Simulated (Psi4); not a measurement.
## Single-point calculation, with input and output: CH4FOSi

The run: single-point calculation of CH4FOSi, multiplicity 2. Method and program: SCAN/6-31G*, UKS (Psi4 1.11).

The geometry comes from this level: PBE0-D4/def2-TZVP.

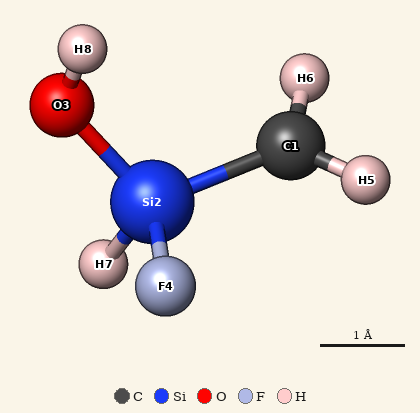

*The input geometry (ball-and-stick view, seen at a tilt; atoms are numbered from 1 in the order of the input).*

Bond lengths as drawn: C–H 1.09 Å, C–Si 1.83 Å, F–Si 1.60 Å, H–O 0.96 Å, H–Si 1.48 Å and O–Si 1.63 Å.

**Input file (input.in)**
```
memory 1.6 GB

molecule {
  0 2
  C     -1.137900     0.500400     0.212700
  Si     0.368300    -0.275300    -0.483200
  O      1.355200    -0.875000     0.671700
  F      1.114500     0.855100    -1.332300
  H     -1.496300     1.474500    -0.105100
  H     -1.767700    -0.003400     0.939800
  H      0.102300    -1.410300    -1.389200
  H      1.553900    -0.323300     1.429800
  units angstrom
  symmetry c1
}

set basis 6-31G*
set reference uks
set puream true
set scf_type pk
set dft_radial_points 15
set dft_spherical_points 26
set maxiter 100

E = energy("scan")
```

Run as:
```bash
psi4 input.in input.out -n 1
```

**Log**
```
Psi4 1.11 release

   => Loading Basis Set <=

    Name: 6-31G*
    Role: ORBITAL
    Keyword: BASIS

         ---------------------------------------------------------
                                   SCF
                              UKS Reference
                        1 Threads,   1525 MiB Core
         ---------------------------------------------------------

  ==> Geometry <==

    Molecular point group: c1
    Full point group: C1

    Geometry (in Angstrom), charge = 0, multiplicity = 2:

       Center              X                  Y                   Z               Mass
    ------------   -----------------  -----------------  -----------------  -----------------
         C           -1.617368469115     0.496752194019     0.524740608921    12.000000000000
         SI          -0.111168469115    -0.278947805981    -0.171159391079    27.976926534650
         O            0.875731530885    -0.878647805981     0.983740608921    15.994914619570
         F            0.635031530885     0.851452194019    -1.020259391079    18.998403162730
         H           -1.975768469115     1.470852194019     0.206940608921     1.007825032230
         H           -2.247168469115    -0.007047805981     1.251840608921     1.007825032230
         H           -0.377168469115    -1.413947805981    -1.077159391079     1.007825032230
         H            1.074431530885    -0.326947805981     1.741840608921     1.007825032230

  Running in c1 symmetry.

  Rotational constants: A =      0.22533  B =      0.21562  C =      0.12716 [cm^-1]
  Rotational constants: A =   6755.20762  B =   6464.02475  C =   3812.01881 [MHz]
  Nuclear repulsion =  173.820785967452508

  Charge       = 0
  Multiplicity = 2
  Electrons    = 41
  Nalpha       = 21
  Nbeta        = 20

  ==> Algorithm <==

  SCF Algorithm Type is PK.
  DIIS enabled.
  MOM disabled.
  Fractional occupation disabled.
  Guess Type is SAD.
  Energy threshold   = 1.00e-06
  Density threshold  = 1.00e-06
  Integral threshold = 1.00e-12

  ==> Primary Basis <==

  Basis Set: 6-31G*
    Blend: 6-31G*
    Number of shells: 34
    Number of basis functions: 68
    Number of Cartesian functions: 72
    Spherical Harmonics?: true
    Max angular momentum: 2

  ==> DFT Potential <==

   => LibXC <=

    Version 7.1.2

   => Composite Functional: SCAN <=

    Deriv               =              1
    GGA                 =           TRUE
    Meta                =           TRUE

    Exchange Hybrid     =          FALSE
    MP2 Hybrid          =          FALSE

   => Exchange Functionals <=

    1.0000   XC_MGGA_X_SCAN

   => Correlation Functionals <=

    1.0000   XC_MGGA_C_SCAN

   => LibXC Density Thresholds  <==

    XC_MGGA_C_SCAN:  1.00E-15
    XC_MGGA_X_SCAN:  1.00E-15

   => Molecular Quadrature <=

    Radial Scheme          =       TREUTLER
    Pruning Scheme         =           NONE
    Nuclear Scheme         =       TREUTLER

    Blocking Scheme        =         OCTREE
    BS radius alpha        =              1
    Pruning alpha          =              1
    Radial Points          =             15
    Spherical Points       =             26
    Total Points           =           3071
    Total Blocks           =             42
    Max Points             =            180
    Max Functions          =             67
    Weights Tolerance      =       1.00E-15

  ==> Integral Setup <==

  Using in-core PK algorithm.
   Calculation information:
      Number of atoms:                   8
      Number of AO shells:              34
      Number of primitives:             88
      Number of atomic orbitals:        72
      Number of basis functions:        68

      Integral cutoff                 1.00e-12
      Number of threads:                 1

  Performing in-core PK
  Using 5506062 doubles for integral storage.
  We computed 167147 shell quartets total.
  Whereas there are 177310 unique shell quartets.

  ==> DiskJK: Disk-Based J/K Matrices <==

    J tasked:                  Yes
    K tasked:                   No
    wK tasked:                  No
    Memory [MiB]:             1129
    Schwarz Cutoff:          1E-12

  Cached 100.0% of DFT collocation blocks in 0.014 [GiB].

  Minimum eigenvalue in the overlap matrix is 2.3413449479E-02.
  Reciprocal condition number of the overlap matrix is 5.5611754328E-03.
    Using symmetric orthogonalization.

  ==> Pre-Iterations <==

  SCF Guess: Superposition of Atomic Densities via on-the-fly atomic UHF (no occupation information).

   -------------------------
    Irrep   Nso     Nmo
   -------------------------
     A         68      68
   -------------------------
    Total      68      68
   -------------------------

  ==> Iterations <==

                        Total Energy        Delta E     RMS |[F,P]|

   @UKS iter SAD:  -504.39463947829682   -5.04395e+02   0.00000e+00
   @UKS iter   1:  -504.74680288050610   -3.52163e-01   1.17814e-02 ADIIS/DIIS
   @UKS iter   2:  -504.48429151140010    2.62511e-01   1.64855e-02 ADIIS/DIIS
   @UKS iter   3:  -505.01285873533527   -5.28567e-01   2.78415e-03 ADIIS/DIIS
   @UKS iter   4:  -505.02851764062609   -1.56589e-02   7.76947e-04 ADIIS/DIIS
   @UKS iter   5:  -505.02982625447680   -1.30861e-03   2.03784e-04 ADIIS/DIIS
   @UKS iter   6:  -505.02989291453400   -6.66601e-05   1.42494e-04 ADIIS/DIIS
   @UKS iter   7:  -505.02992544570549   -3.25312e-05   4.86878e-05 DIIS
   @UKS iter   8:  -505.02993100874232   -5.56304e-06   9.76180e-06 DIIS
   @UKS iter   9:  -505.02993151440671   -5.05664e-07   3.80533e-06 DIIS
   @UKS iter  10:  -505.02993162080890   -1.06402e-07   1.65860e-06 DIIS
   @UKS iter  11:  -505.02993164576179   -2.49529e-08   8.60534e-07 DIIS
  Energy and wave function converged.

  ==> Post-Iterations <==

   Electrons on quadrature grid:
      Nalpha   =   21.0276604569 ; deviation = 2.766e-02
      Nbeta    =   20.0290430360 ; deviation = 2.904e-02
      Ntotal   =   41.0567034929 ; deviation = 5.670e-02

   @Spin Contamination Metric:   4.833579903E-03
   @S^2 Expected:                7.500000000E-01
   @S^2 Observed:                7.548335799E-01
   @S   Expected:                5.000000000E-01
   @S   Observed:                5.000000000E-01

    Orbital Energies [Eh]
    ---------------------

    Alpha Occupied:

       1A    -65.902572     2A    -24.548494     3A    -19.036494
       4A    -10.046606     5A     -5.224078     6A     -3.586719
       7A     -3.585459     8A     -3.579411     9A     -1.138326
      10A     -0.986151    11A     -0.667551    12A     -0.535289
      13A     -0.458740    14A     -0.408648    15A     -0.401246
      16A     -0.392566    17A     -0.362284    18A     -0.341529
      19A     -0.304650    20A     -0.291431    21A     -0.235373

    Alpha Virtual:

      22A      0.039729    23A      0.060049    24A      0.075864
      25A      0.143869    26A      0.145858    27A      0.166846
      28A      0.181119    29A      0.206509    30A      0.290954
      31A      0.329604    32A      0.362126    33A      0.501285
      34A      0.543704    35A      0.559645    36A      0.607092
      37A      0.698938    38A      0.785633    39A      0.861141
      40A      0.878288    41A      0.909471    42A      0.928514
      43A      0.949807    44A      0.976625    45A      1.007065
      46A      1.051045    47A      1.116182    48A      1.209514
      49A      1.315750    50A      1.359466    51A      1.370362
      52A      1.491365    53A      1.615442    54A      1.708431
      55A      1.747899    56A      1.787431    57A      1.812620
      58A      1.834338    59A      1.856310    60A      1.951408
      61A      1.981426    62A      2.029855    63A      2.174624
      64A      2.210191    65A      2.316358    66A      2.433388
      67A      2.633939    68A      2.878101

    Beta Occupied:

       1A    -65.902750     2A    -24.548450     3A    -19.036068
       4A    -10.023635     5A     -5.223535     6A     -3.586276
       7A     -3.585264     8A     -3.579740     9A     -1.138191
      10A     -0.985087    11A     -0.624763    12A     -0.532908
      13A     -0.457989    14A     -0.406730    15A     -0.396642
      16A     -0.389216    17A     -0.360477    18A     -0.337752
      19A     -0.301019    20A     -0.287033

    Beta Virtual:

      21A     -0.111686    22A      0.042713    23A      0.065368
      24A      0.093531    25A      0.149578    26A      0.154316
      27A      0.177120    28A      0.185044    29A      0.213621
      30A      0.297957    31A      0.334056    32A      0.362804
      33A      0.498095    34A      0.550074    35A      0.589054
      36A      0.651663    37A      0.715736    38A      0.787718
      39A      0.875780    40A      0.888979    41A      0.911905
      42A      0.934412    43A      0.956819    44A      0.977517
      45A      1.023603    46A      1.055058    47A      1.121079
      48A      1.211178    49A      1.316866    50A      1.359961
      51A      1.372111    52A      1.492920    53A      1.682700
      54A      1.748551    55A      1.752549    56A      1.789031
      57A      1.815147    58A      1.836172    59A      1.859680
      60A      1.962591    61A      1.983773    62A      2.068221
      63A      2.185142    64A      2.216710    65A      2.307490
      66A      2.432508    67A      2.634242    68A      2.878402

    Final Occupation by Irrep:
              A
    DOCC [    20 ]
    SOCC [     1 ]
    NA   [    21 ]
    NB   [    20 ]

  @UKS Final Energy:  -505.02993164576179

   => Energetics <=

    Nuclear Repulsion Energy =            173.8207859674525082
    One-Electron Energy =               -1043.8438653865109700
    Two-Electron Energy =                 411.9419270648238580
    DFT Exchange-Correlation Energy =     -46.9487792915271456
    Empirical Dispersion Energy =           0.0000000000000000
    VV10 Nonlocal Energy =                  0.0000000000000000
    Total Energy =                       -505.0299316457617920

  UHF NO Occupations:
  HONO-2 :   19  A 1.9998067
  HONO-1 :   20  A 1.9980468
  HONO-0 :   21  A 1.0000000
  LUNO+0 :   22  A 0.0019532
  LUNO+1 :   23  A 0.0001933
  LUNO+2 :   24  A 0.0001455
  LUNO+3 :   25  A 0.0001053

Computation Completed

Properties will be evaluated at   0.000000,   0.000000,   0.000000 [a0]

Properties computed using the SCF density matrix

 Multipole Moments:

 ------------------------------------------------------------------------------------
     Multipole            Electronic (a.u.)      Nuclear  (a.u.)        Total (a.u.)
 ------------------------------------------------------------------------------------

 L = 1.  Multiply by 2.5417464519 to convert [e a0] to [Debye]
 Dipole X            :          3.4094014           -3.9024871           -0.4930857
 Dipole Y            :          1.4079614           -1.0732889            0.3346725
 Dipole Z            :         -2.2203286            2.9541426            0.7338141
 Magnitude           :                                                    0.9453160

 ------------------------------------------------------------------------------------

	total time  =          2 seconds =       0.03 minutes

    Psi4 run time: 0:00:02.69
```

**Key numbers**

```csv
quantity,value
outcome,converged
total energy,−505.029932 hartree
basis functions,68
⟨S²⟩,0.755
dipole moment,2.40 D
hardware,"1 thread of Intel Xeon @ 2.50GHz (Skylake/Cascade Lake), 16 GiB of memory available, shared host"
wall time,4.5 s
peak memory,0.25 GiB
```

**Remarks**

These settings are looser than, or depart from, a standard set-up, so the numbers are not reference values for this system.
